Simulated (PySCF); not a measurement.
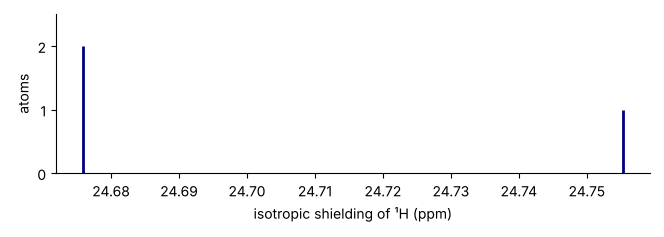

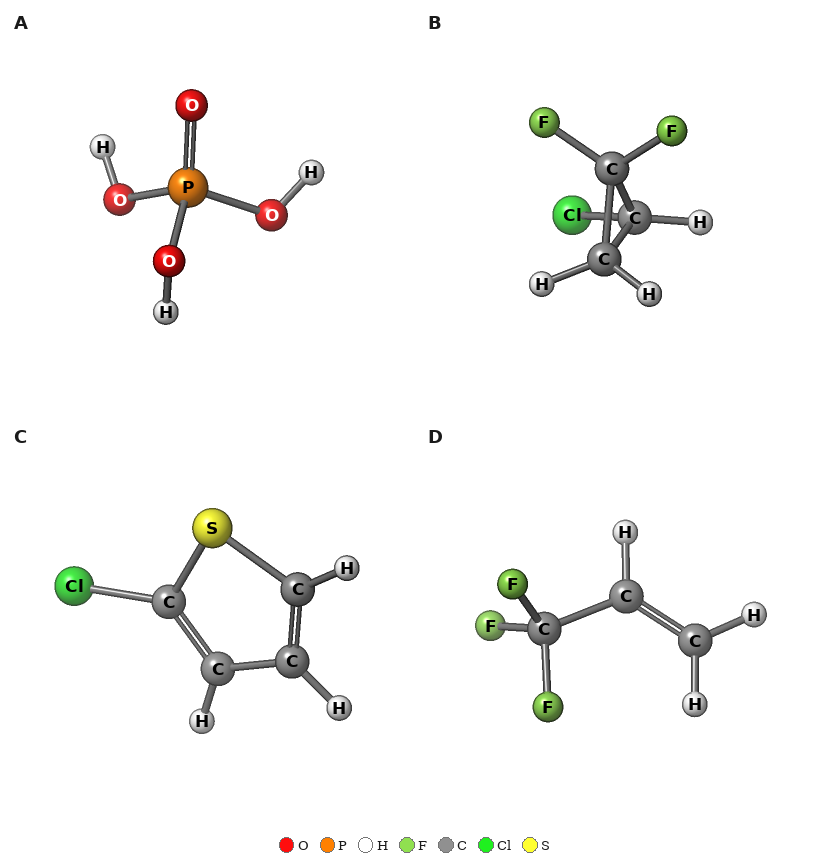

The sticks are computed shieldings of one of the molecules, for one fixed geometry (GFN2-xTB) with near-equal lines merged to their mean. Low shielding means a high chemical shift. Method: GIAO PBE0/pcSseg-1 NMR shielding, non-relativistic, gas phase (PySCF 2.14.0).

> Which molecule gives this pattern?

C, `Clc1cccs1`. Its 3 H atoms give lines at 24.68 (2 atoms), 24.76 ppm.

The geometry is semi-empirical. Around P such bond lengths and angles can be off by a tenth of an ångström or more and by several degrees, and values that hang on the shape move with them.

Run times: 4 timed runs behind this (PBE0/pcSseg-1 NMR shielding; inputs of 8 to 9 atoms) took 6.3 to 11 s of wall time each, on one thread (processor not recorded).
